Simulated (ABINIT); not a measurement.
# CsC: phonon calculation (part 1 of 2)

- system: CsC (F-43m, 2 atoms in the cell)
- method: Kohn-Sham DFT of a periodic cell, PBE with D3, unnamed-code NC PBE, no spin polarisation (ABINIT 10.8.3)

The structure was made by swapping elements on the sites of another compound; it need not be a known phase. Some settings of this run were made unusual or wrong on purpose.

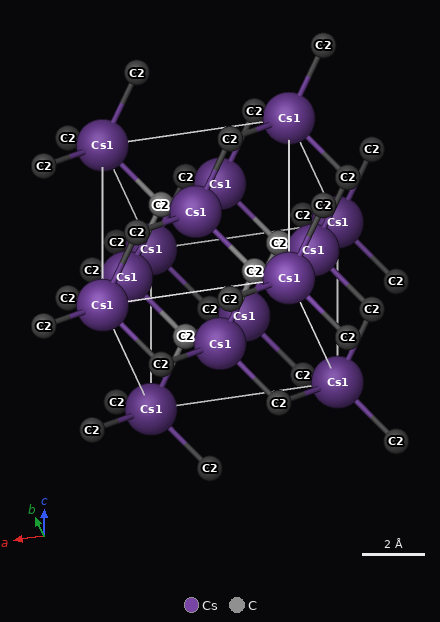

Fig. 1: The structure (ball-and-stick view of the cell 4 times as large as that of the calculation, set on its symmetry axes, seen at an oblique angle; neighbours outside the cell are drawn fainter; atoms are numbered from 1 in the order of the input). An atom can appear more than once, as a periodic image. Near neighbours in the periodic cell (some may lie outside the picture): Cs has 4 C at 2.69 Å; C has 4 Cs at 2.69 Å.

## The input
```
# Datasets
ndtset 2

# Pseudopotentials
pp_dirpath "./"
pseudos "Cs.upf, C.upf"

# Structure
acell 8.3115467212 8.3115467212 8.3115467212
rprim
     0.0000000000     0.7071067812     0.7071067812
     0.7071067812     0.0000000000     0.7071067812
     0.7071067812     0.7071067812     0.0000000000
ntypat 2
znucl 55 6
natom 2
typat 1 2
xred
            0.0            0.0            0.0
            1/4            1/4            1/4

# Plane-wave basis
ecut 1115.666836 eV

# k points
ngkpt 4 4 4
nshiftk 4
shiftk
     0.5000000000     0.5000000000     0.5000000000
     0.5000000000     0.0000000000     0.0000000000
     0.0000000000     0.5000000000     0.0000000000
     0.0000000000     0.0000000000     0.5000000000

# Exchange and correlation
ixc 11
vdw_xc 6

# Bands and occupations
nband 15
occopt 3
tsmear 0.05 eV

# SCF cycle
nstep 50

# Output
prteig 0
prtebands 0
prtwf 0
prtden 0
prtpot 0

# Dataset 1: ground state
kptopt1 1
tolvrs1 0.0001
prtwf1 1
nbdbuf1 4
nline1 6

# Dataset 2: response at q = 0 to atomic displacements
rfphon2 1
rfatpol2 1 2
rfdir2 1 1 1
getwfk2 1
kptopt2 2
nqpt2 1
qpt2 0.0 0.0 0.0
tolvrs2 1.0e-8
```

## File mrgddb.in
```
merged_DDB
CsC
2
runo_DS1_DDB
runo_DS2_DDB
```

## File anaddb.abi
```
ddb_filepath "merged_DDB"
output_file "anaddb.abo"
outdata_prefix "ana"
asr 1
chneut 0
dipdip 0
dieflag 0
enunit 0
eivec 1
nph1l 1
qph1l 0.0 0.0 0.0 1.0
```

Run on 1 thread of AMD EPYC (Zen 3), 32 GiB of memory available, shared host.

Launched with:
```bash
abinit run.abi > log 2>&1
mrgddb < mrgddb.in > mrgddb.log 2>&1
anaddb anaddb.abi > anaddb.log 2>&1
```

## What the program printed
```
.Version 10.8.3 of ABINIT
 DATASET    1 : space group F-4 3 m (#216); Bravais cF (face-center cubic)
================================================================================
 Values of the parameters that define the memory need for DATASET  1.
     intxc =       0    ionmov =       0      iscf =       7    lmnmax =       8
     lnmax =       8     mgfft =      48  mpssoang =       4    mqgrid =    3001
     natom =       2  nloc_mem =       1    nspden =       1   nspinor =       1
    nsppol =       1      nsym =      24    n1xccc =    2501    ntypat =       2
    occopt =       3   xclevel =       2
       mpw =        5098          nfft =      110592          nkpt =          10
================================================================================
================================================================================

 DATASET    2 : space group F-4 3 m (#216); Bravais cF (face-center cubic)
================================================================================
 Values of the parameters that define the memory need for DATASET  2 (RF).
     intxc =       0      iscf =       7    lmnmax =       8     lnmax =       8
     mgfft =      48  mpssoang =       4    mqgrid =    3001     natom =       2
  nloc_mem =       1    nspden =       1   nspinor =       1    nsppol =       1
      nsym =      24    n1xccc =    2501    ntypat =       2    occopt =       3
   xclevel =       2
      nfft =      110592          nkpt =         128
================================================================================
================================================================================

--------------------------------------------------------------------------------
------------- Echo of variables that govern the present computation ------------
--------------------------------------------------------------------------------
 -outvars: echo values of preprocessed input variables --------
            acell      8.3115467212E+00  8.3115467212E+00  8.3115467212E+00 Bohr
              amu      1.32905430E+02  1.20110000E+01
             ecut      4.10000000E+01 Hartree
           getwfk1          0
           getwfk2          1
              ixc          11
           jdtset        1    2
                       outvar_i_n : Printing only first  50 k-points.
           kptopt1          1
           kptopt2          2
         kptrlatt        4   -4    4     -4    4    4     -4   -4    4
          kptrlen      4.70172084E+01
            natom           2
            nband1         15
            nband2         15
           nbdbuf1          4
           nbdbuf2          2
           ndtset           2
            ngfft          48      48      48
             nkpt1         10
             nkpt2        128
            nline1          6
            nline2          4
             nqpt1          0
             nqpt2          1
            nstep          50
             nsym          24
           ntypat           2
                       prtocc : prtvol=0, do not print more k-points.
           occopt           3
        optdriver1          0
        optdriver2          1
           prtden           0
        prtebands           0
           prteig           0
            prtwf1          1
            prtwf2          0
           rfphon1          0
           rfphon2          1
            rprim      0.0000000000E+00  7.0710678120E-01  7.0710678120E-01
                       7.0710678120E-01  0.0000000000E+00  7.0710678120E-01
                       7.0710678120E-01  7.0710678120E-01  0.0000000000E+00
           shiftk      5.00000000E-01  5.00000000E-01  5.00000000E-01
          spgroup         216
           tolvrs1     1.00000000E-04
           tolvrs2     1.00000000E-08
           tsmear      1.83746611E-03 Hartree
            typat      1  2
           vdw_xc           6
                       outvars : Printing only first  50 k-points.
           xangst      0.0000000000E+00  0.0000000000E+00  0.0000000000E+00
                       1.5550271990E+00  1.5550271990E+00  1.5550271990E+00
            xcart      0.0000000000E+00  0.0000000000E+00  0.0000000000E+00
                       2.9385755244E+00  2.9385755244E+00  2.9385755244E+00
             xred      0.0000000000E+00  0.0000000000E+00  0.0000000000E+00
                       2.5000000000E-01  2.5000000000E-01  2.5000000000E-01
            znucl       55.00000    6.00000

================================================================================

 chkinp: Checking input parameters for consistency, jdtset=   1.

 chkinp: Checking input parameters for consistency, jdtset=   2.

================================================================================
== DATASET  1 ==================================================================

--- !DatasetInfo
iteration_state: {dtset: 1, }
dimensions: {natom: 2, nkpt: 10, mband: 15, nsppol: 1, nspinor: 1, nspden: 1, mpw: 5098, }
cutoff_energies: {ecut:  41.0, pawecutdg:  -1.0, }
electrons: {nelect:   1.30000000E+01, charge:   0.00000000E+00, occopt:   3.00000000E+00, tsmear:   1.83746611E-03, }
meta: {optdriver: 0, ionmov: 0, optcell: 0, iscf: 7, paral_kgb: 0, }
...

 Exchange-correlation functional for the present dataset will be:
  GGA: Perdew-Burke-Ernzerhof functional - ixc=11
  J.P.Perdew, K.Burke, M.Ernzerhof, PRL 77, 3865 (1996)

 Real(R)+Recip(G) space primitive vectors, cartesian coordinates (Bohr,Bohr^-1):
 R(1)=  0.0000000  5.8771510  5.8771510  G(1)= -0.0850752  0.0850752  0.0850752
 R(2)=  5.8771510  0.0000000  5.8771510  G(2)=  0.0850752 -0.0850752  0.0850752
 R(3)=  5.8771510  5.8771510  0.0000000  G(3)=  0.0850752  0.0850752 -0.0850752
 Unit cell volume ucvol=  4.0600423E+02 bohr^3
 Angles (23,13,12)=  6.00000000E+01  6.00000000E+01  6.00000000E+01 degrees

 getcut: wavevector=  0.0000  0.0000  0.0000  ngfft=  48  48  48
         ecut(hartree)=     41.000   => boxcut(ratio)=   2.00356

--- Pseudopotential description ------------------------------------------------
- pspini: atom type   1  psp file is ./Cs.upf
  55.00000   9.00000  171031                  znucl, zion, pspdat
12 -101130 3 -1 2414                          pspcod,pspxc,lmax,lloc,mmax
     nproj     2     2     2     2

- pspini: atom type   2  psp file is ./C.upf
   6.00000   4.00000  171031                  znucl, zion, pspdat
12 -101130 1 -1 1248                          pspcod,pspxc,lmax,lloc,mmax
     nproj     2     2     0     0

   3.36378028E+02                                ecore*ucvol(ha*bohr**3)
--------------------------------------------------------------------------------

================================================================================

--- !BeginCycle
iteration_state: {dtset: 1, }
solver: {iscf: 7, nstep: 50, nline: 6, wfoptalg: 0, }
tolerances: {tolvrs: 1.00E-04, }
...

     iter   Etot(hartree)      deltaE(h)  residm     vres2
 ETOT  1  -29.098652142079    -2.910E+01 1.392E-02 5.202E+02
 ETOT  2  -29.142658039324    -4.401E-02 1.034E-05 2.158E+02
 ETOT  3  -29.171683176464    -2.903E-02 7.961E-04 1.441E+00
 ETOT  4  -29.171817611204    -1.344E-04 3.007E-06 1.121E-01
 ETOT  5  -29.171822222308    -4.611E-06 1.639E-07 2.052E-02
 ETOT  6  -29.171822857070    -6.348E-07 5.991E-08 5.431E-04
 ETOT  7  -29.171822874916    -1.785E-08 2.133E-09 3.296E-05

 At SCF step    7       vres2   =  3.30E-05 < tolvrs=  1.00E-04 =>converged.

 Cartesian components of stress tensor (hartree/bohr^3)
  sigma(1 1)= -1.08719474E-04  sigma(3 2)=  0.00000000E+00
  sigma(2 2)= -1.08719474E-04  sigma(3 1)=  0.00000000E+00
  sigma(3 3)= -1.08719474E-04  sigma(2 1)=  0.00000000E+00

--- !ResultsGS
iteration_state: {dtset: 1, }
comment   : Summary of ground state results
lattice_vectors:
- [  0.0000000,   5.8771510,   5.8771510, ]
- [  5.8771510,   0.0000000,   5.8771510, ]
- [  5.8771510,   5.8771510,   0.0000000, ]
lattice_lengths: [   8.31155,    8.31155,    8.31155, ]
lattice_angles: [ 60.000,  60.000,  60.000, ] # degrees, (23, 13, 12)
lattice_volume:   4.0600423E+02
convergence: {deltae: -1.785E-08, res2:  3.296E-05, residm:  2.133E-09, diffor: null, }
etotal    :  -2.91718229E+01
entropy   :   0.00000000E+00
fermie    :   1.26154386E-01
cartesian_stress_tensor: # hartree/bohr^3
- [ -1.08719474E-04,   0.00000000E+00,   0.00000000E+00, ]
- [  0.00000000E+00,  -1.08719474E-04,   0.00000000E+00, ]
- [  0.00000000E+00,   0.00000000E+00,  -1.08719474E-04, ]
pressure_GPa:   3.1986E+00
xred      :
- [  0.0000E+00,   0.0000E+00,   0.0000E+00, Cs]
- [  2.5000E-01,   2.5000E-01,   2.5000E-01,  C]
cartesian_forces: # hartree/bohr
- [ -2.86346778E-30,  -2.86346778E-30,   8.59040333E-30, ]
- [  2.86346778E-30,   2.86346778E-30,  -8.59040333E-30, ]
force_length_stats: {min:   9.49704821E-30, max:   9.49704821E-30, mean:   9.49704821E-30, }
...

 Integrated electronic density in atomic spheres:
 ------------------------------------------------
 Atom  Sphere_radius  Integrated_density
    1        2.00000          4.45379789
    2        2.00000          3.24154016
================================================================================

 ----iterations are completed or convergence reached----

 Mean square residual over all n,k,spin=   42.428E-11; max=  21.330E-10
 reduced coordinates (array xred) for    2 atoms
       0.000000000000      0.000000000000      0.000000000000
       0.250000000000      0.250000000000      0.250000000000
 rms dE/dt=  3.3658E-29; max dE/dt=  3.3658E-29; dE/dt below (all hartree)
    1      -0.000000000000     -0.000000000000      0.000000000000
    2       0.000000000000      0.000000000000     -0.000000000000

 cartesian coordinates (angstrom) at end:
    1      0.00000000000000     0.00000000000000     0.00000000000000
    2      1.55502719898046     1.55502719898046     1.55502719898046

 cartesian forces (hartree/bohr) at end:
    1     -0.00000000000000    -0.00000000000000     0.00000000000000
    2      0.00000000000000     0.00000000000000    -0.00000000000000
 frms,max,avg= 5.4831233E-30 8.5904033E-30   0.000E+00  0.000E+00  0.000E+00 h/b

 cartesian forces (eV/Angstrom) at end:
    1     -0.00000000000000    -0.00000000000000     0.00000000000000
    2      0.00000000000000     0.00000000000000    -0.00000000000000
 frms,max,avg= 2.8195354E-28 4.4173630E-28   0.000E+00  0.000E+00  0.000E+00 e/A
 length scales=  8.311546721200  8.311546721200  8.311546721200 bohr
              =  4.398281109231  4.398281109231  4.398281109231 angstroms
 Fermi (or HOMO) energy (hartree) =   0.12615   Average Vxc (hartree)=  -0.30334
 Eigenvalues (hartree) for nkpt=  10  k points:
 kpt#   1, nband= 15, wtk=  0.09375, kpt= -0.1250 -0.2500  0.0000 (reduced coord)
  -0.65485   -0.22817   -0.16709   -0.16691   -0.11638    0.09617    0.11748    0.11820
   0.28594    0.31617    0.37729    0.42221    0.45816    0.47504    0.51870
      occupation numbers for kpt#   1
   2.00000    2.00000    2.00000    2.00000    2.00000    2.00000    1.98236    1.97396
   0.00000    0.00000    0.00000    0.00000    0.00000    0.00000    0.00000
 prteigrs : prtvol=0 or 1, do not print more k-points.
```

The PBE+D3 phonon run behind this needed 6.5 min on one thread of AMD EPYC 7R43 (Zen 3). The machine was shared, so the time is rough.
